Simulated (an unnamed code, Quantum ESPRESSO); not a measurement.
# 2H-MoSe2, 1 layer: the energy at a withheld member of a series

**Set-up.** Quantum ESPRESSO 7.5, PBE, GBRV ultrasoft. Cell and atoms are first relaxed; each strained cell is then held and the atoms relax in it. A periodic run with 15 Å of vacuum in the starting cell gives the vacuum levels, and bands follow along a path. The bands are repeated with spin-orbit coupling and fully relativistic files. The series steps biaxial strain. Energies count from the lowest.

```
biaxial strain  energy (eV)
          -4 %       0.1398
          -3 %       0.0770
          -2 %       0.0336
          -1 %       0.0083
           1 %       0.0076
           2 %       0.0304
           3 %       0.0674
           4 %       0.1178
```

**Question.** What is the energy at 0 %?

**Worked estimate.** The rows at -1 % and 1 % give a slope of (0.0076 − (0.0083))/(1 − (−1)) = −0.00035, so a straight line gives 0.0080 eV. A parabola through these and the row at -2 % gives −0.0004 eV.

**The withheld run.** 0.0000 eV. The line misses by +0.0080 and the parabola by −0.0004 eV. The parabola does better.

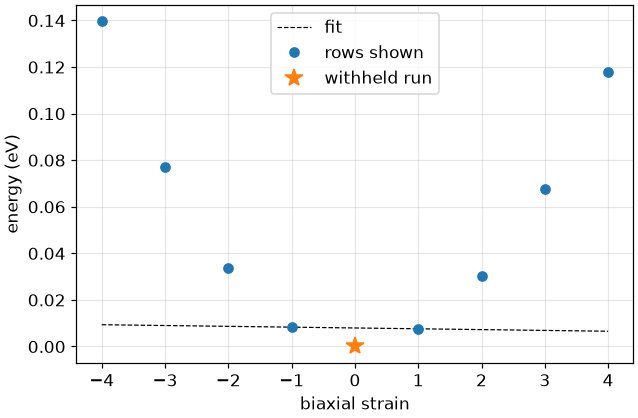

The rows shown, the fit and the withheld run.

**Limits.** Semilocal gaps are too small; the 1×1 cell can't ripple over many cells under compression as a free sheet would. These values are without spin-orbit coupling.

Measured cost of this study's runs, whether or not they are used above (MoSe2, 3 atoms), all on 4 MPI ranks of Arm Neoverse V1, shared host:

| program | run | level | k-mesh | cutoff | runs | wall time |
| --- | --- | --- | --- | --- | --- | --- |
| Quantum ESPRESSO's pw.x | relaxation of atoms | PBE | 12×12×1 | 50 Ry | 9 | 21 to 76 s each |
| Quantum ESPRESSO's pw.x | SCF | PBE | 12×12×1 | 40 Ry | 9 | 11 to 14 s each |
| Quantum ESPRESSO's pp.x | post-processing | PBE | – | – | 9 | 0.92 to 0.96 s each |
| Quantum ESPRESSO's pw.x | bands at fixed density | PBE | – | 40 Ry | 9 | 20 to 28 s each |
| Quantum ESPRESSO's pw.x | SCF | PBE, spin-orbit | 6×6×1 | 78 Ry | 9 | 56 to 73 s each |
| Quantum ESPRESSO's pw.x | bands at fixed density | PBE, spin-orbit | – | 78 Ry | 9 | 2.4 to 2.7 min each |

Each time is that of one step. Some steps read the files of earlier runs, which need not all be listed here.

[Logs are printed without paths, hosts, clocks, repeated set-up lines and the standing remarks that a program may print on its own settings, such as how far it seeks lower states.]
